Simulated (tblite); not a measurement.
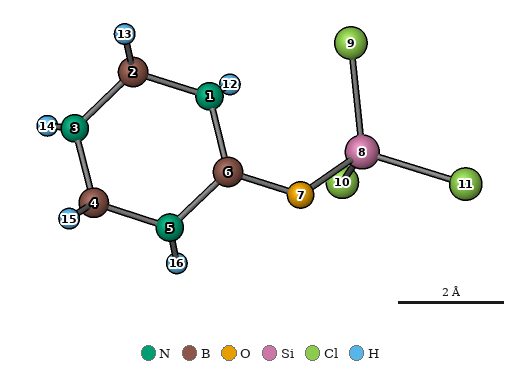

The structure as given in the input (ball-and-stick view, seen at a tilt; atoms are numbered from 1 in the order of the input). Bond lengths as drawn: B–H 1.14 to 1.16 Å, B–N 1.54 to 1.57 Å, B–O 1.47 Å, Cl–Si 2.10 to 2.14 Å, H–N 1.01 to 1.05 Å and O–Si 1.79 Å.

Geometry relaxation of B3SiN3H5Cl3O (part 1 of 2)

- system: B3SiN3H5Cl3O, SMILES Cl[Si](Cl)(Cl)OB1NBNBN1
- method: GFN2-xTB geometry optimisation, gas phase (tblite 0.8.0)

Input file
```
{"job": {"kind": "relax", "xc": "GFN2-xTB", "basis": "xTB"}, "charge": 0, "multiplicity": 1}
N      0.663522     0.306374     0.521656
B      0.204758     1.308054     1.609479
N     -0.918418     2.309865     1.206088
B     -2.043096     1.709289     0.312053
N     -1.600762     0.708264    -0.773740
B     -0.469921    -0.272953    -0.397308
O     -0.032097    -1.223193    -1.430987
Si     1.664126    -1.506986    -1.923511
Cl     2.894254    -1.468231    -0.221830
Cl     2.262065     0.036727    -3.282742
Cl     1.794025    -3.396602    -2.911100
H      1.508088     0.549300     0.027371
H      0.139322     0.902444     2.673872
H     -0.618509     3.251322     0.994766
H     -3.041269     1.462080     0.848327
H     -1.563604     1.085766    -1.753415
```

The first line tells a small driver script what to run in tblite; the rest is the geometry in Å.

Machine: 1 CPU thread, shared host.

Command:
```bash
OMP_NUM_THREADS=1 python <driver script> task.json out
```

The program's output
```
step      E/eV     max force
  0    -943.33295    3.825
  1    -944.28654    3.036
  2    -945.58434    1.758
  3    -945.87341    1.408
  4    -946.13398    1.231
  5    -946.27041    1.226
  6    -946.71177    2.077
  7    -947.06353    2.244
  8    -947.50229    1.933
  9    -947.93545    1.377
 10    -948.27332    1.881
 11    -948.52737    1.733
 12    -948.75120    1.250
 13    -948.99809    1.807
 14    -949.14232    1.418
 15    -949.22116    0.734
 16    -949.26482    0.651
 17    -949.29641    0.587
 18    -949.31896    0.523
 19    -949.35476    0.365
 20    -949.36721    0.350
 21    -949.39422    0.379
 22    -949.41295    0.376
 23    -949.43081    0.300
 24    -949.44157    0.196
 25    -949.44940    0.234
 26    -949.45511    0.196
 27    -949.45967    0.161
 28    -949.46262    0.128
 29    -949.46455    0.094
 30    -949.46612    0.101
 31    -949.46787    0.126
 32    -949.46994    0.129
 33    -949.47213    0.109
 34    -949.47433    0.126
 35    -949.47685    0.144
 36    -949.47992    0.183
 37    -949.48345    0.163
 38    -949.48718    0.167
 39    -949.49083    0.149
 40    -949.49418    0.174
 41    -949.49708    0.166
 42    -949.49886    0.093
 43    -949.49975    0.064
 44    -949.50047    0.071
 45    -949.50142    0.119
 46    -949.50263    0.129
 47    -949.50378    0.087
 48    -949.50457    0.063
 49    -949.50511    0.067
 50    -949.50564    0.065
 51    -949.50618    0.062
 52    -949.50662    0.048
 53    -949.50697    0.048
 54    -949.50737    0.056
 55    -949.50798    0.071
 56    -949.50870    0.067
 57    -949.50922    0.051
 58    -949.50948    0.044
 59    -949.50964    0.044
 60    -949.50984    0.047
 61    -949.51013    0.044
 62    -949.51038    0.043
 63    -949.51052    0.029
 64    -949.51061    0.033
 65    -949.51074    0.048
 66    -949.51093    0.057
 67    -949.51116    0.050
 68    -949.51133    0.028
 69    -949.51143    0.027
 70    -949.51151    0.021
 71    -949.51158    0.023
 72    -949.51165    0.018
 73    -949.51170    0.021
 74    -949.51177    0.021
 75    -949.51186    0.022
 76    -949.51199    0.027
 77    -949.51212    0.029
 78    -949.51222    0.022
 79    -949.51230    0.023
 80    -949.51238    0.025
 81    -949.51248    0.021
 82    -949.51258    0.024
 83    -949.51269    0.027
 84    -949.51283    0.033
 85    -949.51301    0.040
 86    -949.51323    0.033
 87    -949.51345    0.027
 88    -949.51366    0.028
 89    -949.51387    0.031
 90    -949.51407    0.034
 91    -949.51427    0.031
 92    -949.51447    0.028
 93    -949.51465    0.035
 94    -949.51480    0.031
 95    -949.51492    0.031
 96    -949.51502    0.029
 97    -949.51510    0.021
 98    -949.51518    0.024
 99    -949.51524    0.019
100    -949.51532    0.022
101    -949.51543    0.025
102    -949.51557    0.031
103    -949.51573    0.036
104    -949.51585    0.028
105    -949.51593    0.019
106    -949.51598    0.019
107    -949.51603    0.014
108    -949.51606    0.013
109    -949.51608    0.008
```

Trajectory as extended XYZ (Å, eV, eV/Å), 29 frames, from step=0 to step=109
```
16
Properties=species:S:1:pos:R:3:forces:R:3 step=0 energy=-943.33295
N     0.6635    0.3064    0.5217   -2.7050   0.4400   0.4320
B     0.2048    1.3081    1.6095   -2.1500  -0.5680  -3.1110
N    -0.9184    2.3099    1.2061    0.1490  -1.5710  -0.8870
B    -2.0431    1.7093    0.3121    3.0760  -1.5230   0.4990
N    -1.6008    0.7083   -0.7737    1.1090   0.0390   0.8060
B    -0.4699   -0.2730   -0.3973    1.7860   2.7360  -1.9890
O    -0.0321   -1.2232   -1.4310    2.4990   0.8400   0.7030
Si    1.6641   -1.5070   -1.9235   -1.9050   0.0180   0.3360
Cl    2.8943   -1.4682   -0.2218   -0.5080  -0.2890  -1.2100
Cl    2.2621    0.0367   -3.2827   -0.5060  -1.1340   1.0280
Cl    1.7940   -3.3966   -2.9111   -0.2370   1.6000   0.8430
H     1.5081    0.5493    0.0274   -0.2220  -0.2900   0.1690
H     0.1393    0.9024    2.6739    0.6210   0.2780   0.8330
H    -0.6185    3.2513    0.9948   -0.2750  -0.1720   0.3660
H    -3.0413    1.4621    0.8483   -0.4830   0.6870  -0.2740
H    -1.5636    1.0858   -1.7534   -0.2470  -1.0920   1.4570
16
Properties=species:S:1:pos:R:3:forces:R:3 step=4 energy=-946.13398
N     0.5363    0.3355    0.4825    0.1040  -0.0070   0.6720
B     0.0466    1.2260    1.5090    0.2860   0.0660   0.1300
N    -0.8848    2.2407    1.1077    0.0110  -0.2690  -0.1530
B    -1.9073    1.5642    0.3671   -0.0930   0.1210  -0.2950
N    -1.4944    0.6780   -0.7174   -0.4530  -0.1260  -0.2290
B    -0.3047   -0.0619   -0.5744   -0.0770   0.1420   0.2240
O     0.1201   -1.1015   -1.3691    0.4360  -0.2090  -1.0410
Si    1.5837   -1.5097   -1.9124   -0.1360   0.4690   0.3860
Cl    2.8506   -1.5007   -0.3391    0.3060  -0.1960   0.0910
Cl    2.2060   -0.0734   -3.1822   -0.0160   0.1650  -0.1580
Cl    1.7541   -3.2471   -2.8289   -0.3360  -0.4290  -0.1430
H     1.4452    0.4823    0.1172    0.9990  -0.3710   0.6150
H     0.2161    0.9773    2.6515    0.4710   0.3830  -0.1160
H    -0.6756    3.2148    1.0742   -0.5040   0.1820   0.8120
H    -3.0173    1.5543    0.7714   -0.0350   0.4160  -0.4930
H    -1.6322    0.9826   -1.6581   -0.9620  -0.3380  -0.3020
16
Properties=species:S:1:pos:R:3:forces:R:3 step=8 energy=-947.50229
N     0.5906    0.3262    0.5304    0.0820   0.1090  -1.0040
B     0.0428    1.1993    1.5378    0.5360   1.1610  -1.4340
N    -0.8425    2.2017    0.9992   -0.6810  -0.0530   1.1170
B    -1.9097    1.4984    0.2955    1.0420   1.2970  -0.5500
N    -1.5240    0.6031   -0.7765    0.4900   0.8110   0.2520
B    -0.1850    0.0876   -0.6668   -0.7160  -0.8100   0.3270
O     0.1815   -0.9395   -1.5521   -0.0570   0.4740   0.6930
Si    1.6539   -1.4533   -1.8707   -0.2820  -0.6840  -0.8320
Cl    2.9408   -1.5999   -0.3843    0.5440  -0.1190   0.6050
Cl    2.1733   -0.0799   -3.1826    0.7730   0.7320  -0.8500
Cl    1.5891   -3.2409   -2.7905   -0.1980  -0.0360   0.0830
H     1.6197    0.2511    0.4808   -1.1860  -0.4880   0.4250
H     0.4700    1.2011    2.5949    0.3710   0.1780   0.7420
H    -0.9302    3.1582    1.4382   -0.4170  -1.8660  -0.2830
H    -2.9962    1.8004    0.5075   -0.6970   0.1960  -0.1930
H    -2.0317    0.7478   -1.6617    0.3990  -0.9020   0.9020
16
Properties=species:S:1:pos:R:3:forces:R:3 step=12 energy=-948.75120
N     0.6081    0.3685    0.4813    0.2050   0.2350   0.3760
B     0.2045    1.3389    1.4371    0.0520  -0.0690   1.0130
N    -0.9137    2.1197    1.0865   -0.2880   0.4770   0.4220
B    -1.8792    1.6825    0.1591   -0.7740  -0.2160   0.0920
N    -1.4929    0.6856   -0.7795   -0.0370  -0.1990  -0.1600
B    -0.2266    0.0344   -0.6377    0.2600   0.5400   0.2310
O     0.2346   -0.8503   -1.5876    0.2990  -0.6210   0.1340
Si    1.6713   -1.4618   -1.9574    0.4720   0.7130  -0.0640
Cl    3.0386   -1.6641   -0.3543   -0.6480   0.1050  -0.8620
Cl    2.2774    0.0015   -3.2934    0.1700  -0.6490   0.3690
Cl    1.4704   -3.2690   -2.7710   -0.0760   0.0920   0.0170
H     1.5588    0.0450    0.6965   -0.9180  -0.4110  -0.6690
H     0.6421    1.3538    2.5898   -0.0170   0.2510  -1.2250
H    -1.1454    2.9322    1.6437   -0.0710  -0.2770   0.1820
H    -3.0371    1.9576    0.3156    0.5820   0.2510  -0.4380
H    -2.1685    0.4869   -1.5296    0.7880  -0.2210   0.5830
16
Properties=species:S:1:pos:R:3:forces:R:3 step=16 energy=-949.26482
N     0.6059    0.4343    0.5009    0.3790  -0.4540   0.0090
B     0.2104    1.4011    1.4459   -0.3710  -0.0410   0.0800
N    -0.9939    2.0951    1.1649    0.1240  -0.2860  -0.3370
B    -1.8903    1.7104    0.1342   -0.0350  -0.1240   0.3180
N    -1.4520    0.7035   -0.7682   -0.3160  -0.3790  -0.1390
B    -0.1699    0.1075   -0.6420   -0.1090  -0.1650   0.2030
O     0.3031   -0.8416   -1.5397   -0.1500   0.0550   0.1740
Si    1.7252   -1.4048   -2.0023   -0.4220  -0.2110  -0.1350
Cl    2.9994   -1.6862   -0.4808    0.3020   0.0380   0.2010
Cl    2.3719   -0.0469   -3.3109    0.3030   0.0490  -0.2610
Cl    1.3847   -3.2382   -2.7477   -0.0570   0.0870  -0.1400
H     1.4096   -0.1512    0.7298   -0.2870   0.3890  -0.2650
H     0.7693    1.4899    2.4613    0.1880   0.2600   0.1210
H    -1.2836    2.8009    1.8063   -0.1990   0.3540   0.3240
H    -2.9970    2.1021    0.1324    0.0930   0.0930  -0.1890
H    -2.1501    0.2855   -1.3850    0.5570   0.3350   0.0350
16
Properties=species:S:1:pos:R:3:forces:R:3 step=20 energy=-949.36721
N     0.5992    0.4254    0.5168   -0.0690  -0.1140   0.2020
B     0.1814    1.3846    1.4710    0.1340   0.1280   0.0450
N    -1.0081    2.1019    1.1779   -0.1030  -0.1810   0.2560
B    -1.9076    1.6809    0.1653    0.0460   0.1450   0.0300
N    -1.4577    0.6766   -0.7333   -0.1670  -0.1190   0.0330
B    -0.1881    0.0809   -0.5998    0.0140  -0.1130  -0.0310
O     0.2795   -0.8583   -1.5122    0.1070  -0.0470  -0.0600
Si    1.6902   -1.4120   -2.0177    0.1510   0.1130   0.0270
Cl    3.0226   -1.6708   -0.4822   -0.1070   0.0740  -0.2290
Cl    2.4283   -0.0613   -3.3427   -0.0630  -0.2980   0.1740
Cl    1.3709   -3.2333   -2.7802   -0.0760   0.0770  -0.1020
H     1.4139   -0.1433    0.6831    0.1350   0.1880   0.0960
H     0.7973    1.5389    2.4563   -0.0120   0.1370  -0.0340
H    -1.3038    2.8202    1.8304    0.0380  -0.1810  -0.1970
H    -2.9856    2.1261    0.0907   -0.0470   0.0540  -0.0870
H    -2.0899    0.3050   -1.4245    0.0210   0.1370  -0.1200
16
Properties=species:S:1:pos:R:3:forces:R:3 step=24 energy=-949.44157
N     0.5784    0.3916    0.5680   -0.0010   0.0160   0.0340
B     0.1886    1.3930    1.4968   -0.1180  -0.0390  -0.0210
N    -1.0442    2.0482    1.2307   -0.0860  -0.1210  -0.1120
B    -1.9207    1.6741    0.1774   -0.0190  -0.1450  -0.0880
N    -1.4846    0.6295   -0.6928    0.1520   0.0800  -0.0750
B    -0.2076    0.0363   -0.5557    0.0200   0.0110   0.1120
O     0.2827   -0.8660   -1.4997    0.0070   0.1280   0.0810
Si    1.6868   -1.4111   -2.0270   -0.0820  -0.1550   0.0820
Cl    3.0332   -1.6454   -0.5318    0.0630  -0.0430   0.0560
Cl    2.4751   -0.1334   -3.3490    0.0120   0.1140  -0.1580
Cl    1.3270   -3.2053   -2.8357   -0.0720  -0.0160  -0.0570
H     1.4499   -0.1013    0.6936    0.0040   0.1100   0.0960
H     0.8402    1.6380    2.4427   -0.0280   0.0380  -0.1190
H    -1.3379    2.7936    1.8438    0.0150  -0.0410   0.0240
H    -2.9744    2.1761    0.0164    0.1780  -0.0190   0.0510
H    -2.0501    0.3436   -1.4790   -0.0450   0.0810   0.0930
16
Properties=species:S:1:pos:R:3:forces:R:3 step=28 energy=-949.46262
N     0.5751    0.3839    0.5935    0.0160   0.0130  -0.0090
B     0.1752    1.3939    1.5020   -0.0100  -0.0270   0.0550
N    -1.0704    2.0155    1.2402    0.0170   0.0760   0.0690
B    -1.9231    1.6570    0.1679    0.0120   0.0510   0.0670
N    -1.4716    0.6265   -0.6983   -0.0100   0.0360  -0.0140
B    -0.2014    0.0308   -0.5345    0.0270  -0.0060  -0.0380
O     0.2970   -0.8456   -1.4891    0.0620  -0.0660  -0.0070
Si    1.6828   -1.4234   -2.0242    0.0740   0.0490  -0.0920
Cl    3.0468   -1.6510   -0.5439    0.0140  -0.0660   0.0200
Cl    2.4831   -0.1470   -3.3681   -0.0870  -0.0400   0.0130
Cl    1.2913   -3.1981   -2.8596   -0.0610  -0.0040  -0.0060
H     1.4605   -0.0785    0.7282    0.0170   0.0300   0.0230
H     0.8541    1.6840    2.4130   -0.0600   0.0340  -0.0240
H    -1.3568    2.7613    1.8565   -0.0580  -0.0270  -0.0210
H    -2.9458    2.1981   -0.0102   -0.0290  -0.0270  -0.0020
H    -2.0543    0.3543   -1.4745    0.0750  -0.0240  -0.0350
16
Properties=species:S:1:pos:R:3:forces:R:3 step=32 energy=-949.46994
N     0.5756    0.3847    0.6028   -0.0060   0.0290   0.0120
B     0.1649    1.3901    1.5125    0.0030   0.0620  -0.0460
N    -1.0810    2.0099    1.2545   -0.0360  -0.0410  -0.0560
B    -1.9221    1.6570    0.1727    0.0170  -0.0390  -0.0800
N    -1.4608    0.6326   -0.6997    0.0550  -0.0360   0.0060
B    -0.1922    0.0287   -0.5318    0.0480   0.0260   0.0140
O     0.3162   -0.8496   -1.4810   -0.0180   0.0230   0.0240
Si    1.6941   -1.4261   -2.0376   -0.0220  -0.0780   0.1000
Cl    3.0548   -1.6705   -0.5490   -0.0230  -0.0530  -0.0670
Cl    2.4722   -0.1571   -3.3825    0.0000   0.0540  -0.0770
Cl    1.2599   -3.1940   -2.8718   -0.0180   0.0070   0.0040
H     1.4667   -0.0632    0.7464    0.0170  -0.0040  -0.0130
H     0.8507    1.7155    2.3993    0.0160  -0.0040   0.1110
H    -1.3830    2.7485    1.8674   -0.0300   0.0550   0.0720
H    -2.9390    2.2019   -0.0232   -0.0470  -0.0260   0.0200
H    -2.0347    0.3531   -1.4801    0.0440   0.0260  -0.0250
16
Properties=species:S:1:pos:R:3:forces:R:3 step=36 energy=-949.47992
N     0.5825    0.3976    0.6153    0.0690   0.0930   0.0500
B     0.1551    1.4034    1.5201    0.0210   0.0710   0.0390
N    -1.0992    2.0084    1.2614    0.0180   0.0350  -0.0020
B    -1.9180    1.6516    0.1627   -0.0290  -0.0180   0.0520
N    -1.4322    0.6371   -0.7067   -0.0370   0.0360  -0.0400
B    -0.1667    0.0331   -0.5282    0.0060   0.0570   0.0700
O     0.3389   -0.8544   -1.4651   -0.0100   0.0350   0.0360
Si    1.7040   -1.4456   -2.0368   -0.0780   0.1050  -0.1280
Cl    3.0608   -1.7189   -0.5657    0.0640  -0.0360  -0.0300
Cl    2.4378   -0.1574   -3.4136   -0.0230  -0.1100   0.1090
Cl    1.2185   -3.1913   -2.8843    0.0070  -0.0350  -0.0120
H     1.4825   -0.0311    0.7626    0.0150  -0.0250   0.0070
H     0.8294    1.7379    2.4185   -0.0250  -0.0470   0.0120
H    -1.4147    2.7443    1.8787    0.0220  -0.1060  -0.0620
H    -2.9482    2.1787   -0.0172   -0.0200  -0.0440  -0.0580
H    -1.9881    0.3682   -1.5026    0.0010  -0.0090  -0.0440
16
Properties=species:S:1:pos:R:3:forces:R:3 step=40 energy=-949.49418
N     0.6084    0.4426    0.6455    0.0480  -0.0140  -0.1050
B     0.1475    1.4436    1.5395    0.0140  -0.1220   0.0170
N    -1.1262    1.9999    1.2685    0.0590   0.0300  -0.0080
B    -1.9225    1.6362    0.1547   -0.0140   0.0230   0.0250
N    -1.3923    0.6514   -0.7217   -0.0310   0.0560   0.0200
B    -0.1264    0.0602   -0.5019   -0.0730   0.0350  -0.0340
O     0.3723   -0.8454   -1.4216    0.0080   0.0310   0.0330
Si    1.6946   -1.4593   -2.0581   -0.0340  -0.1210   0.1190
Cl    3.0830   -1.8023   -0.6180   -0.0130   0.0170  -0.1210
Cl    2.3933   -0.1867   -3.4415    0.0870   0.0450  -0.0400
Cl    1.1508   -3.1912   -2.9077   -0.0040  -0.0010   0.0110
H     1.5060    0.0069    0.7935    0.0030   0.0520   0.0670
H     0.8003    1.7732    2.4524   -0.0190   0.0340   0.0400
H    -1.4697    2.7113    1.8955   -0.0400  -0.0090  -0.0200
H    -2.9643    2.1379   -0.0369    0.0050  -0.0450  -0.0350
H    -1.9124    0.3832   -1.5432    0.0050  -0.0090   0.0330
16
Properties=species:S:1:pos:R:3:forces:R:3 step=44 energy=-949.50047
N     0.6263    0.4680    0.6517   -0.0080   0.0180   0.0280
B     0.1429    1.4512    1.5531   -0.0420   0.0240   0.0060
N    -1.1345    1.9968    1.2711   -0.0260   0.0080   0.0120
B    -1.9238    1.6320    0.1523    0.0250   0.0190  -0.0160
N    -1.3723    0.6665   -0.7290    0.0180  -0.0090   0.0160
B    -0.1073    0.0817   -0.4950    0.0310  -0.0100  -0.0070
O     0.3939   -0.8355   -1.3963   -0.0190  -0.0350  -0.0450
Si    1.6863   -1.4786   -2.0593    0.0060   0.0260  -0.0650
Cl    3.0976   -1.8487   -0.6642    0.0610  -0.0020  -0.0190
Cl    2.3782   -0.2015   -3.4575    0.0450  -0.0360   0.0400
Cl    1.1083   -3.1924   -2.9184   -0.0350  -0.0220   0.0110
H     1.5213    0.0363    0.8237    0.0050   0.0230  -0.0170
H     0.7793    1.7970    2.4738   -0.0270  -0.0210   0.0090
H    -1.5059    2.6894    1.9029    0.0140   0.0100   0.0070
H    -2.9725    2.1102   -0.0526   -0.0130   0.0020   0.0140
H    -1.8752    0.3893   -1.5576   -0.0350   0.0060   0.0260
16
Properties=species:S:1:pos:R:3:forces:R:3 step=48 energy=-949.50457
N     0.6346    0.4894    0.6580    0.0000  -0.0340   0.0010
B     0.1301    1.4585    1.5653    0.0100   0.0240  -0.0530
N    -1.1473    1.9978    1.2758   -0.0090   0.0110   0.0140
B    -1.9208    1.6359    0.1458   -0.0180  -0.0310   0.0370
N    -1.3543    0.6733   -0.7283   -0.0260   0.0190  -0.0220
B    -0.0877    0.0917   -0.4930   -0.0360  -0.0030   0.0020
O     0.4015   -0.8380   -1.3909    0.0550   0.0200   0.0230
Si    1.6808   -1.4913   -2.0709    0.0190  -0.0150  -0.0140
Cl    3.1250   -1.8765   -0.7101    0.0050  -0.0050  -0.0070
Cl    2.3930   -0.2194   -3.4600    0.0200  -0.0110  -0.0100
Cl    1.0685   -3.2002   -2.9213   -0.0210   0.0220   0.0220
H     1.5314    0.0653    0.8385    0.0180   0.0170  -0.0140
H     0.7559    1.8066    2.4919   -0.0200  -0.0350   0.0200
H    -1.5276    2.6803    1.9124   -0.0080   0.0300   0.0120
H    -2.9799    2.0927   -0.0604    0.0260   0.0190   0.0050
H    -1.8607    0.3954   -1.5538   -0.0160  -0.0270  -0.0140
```
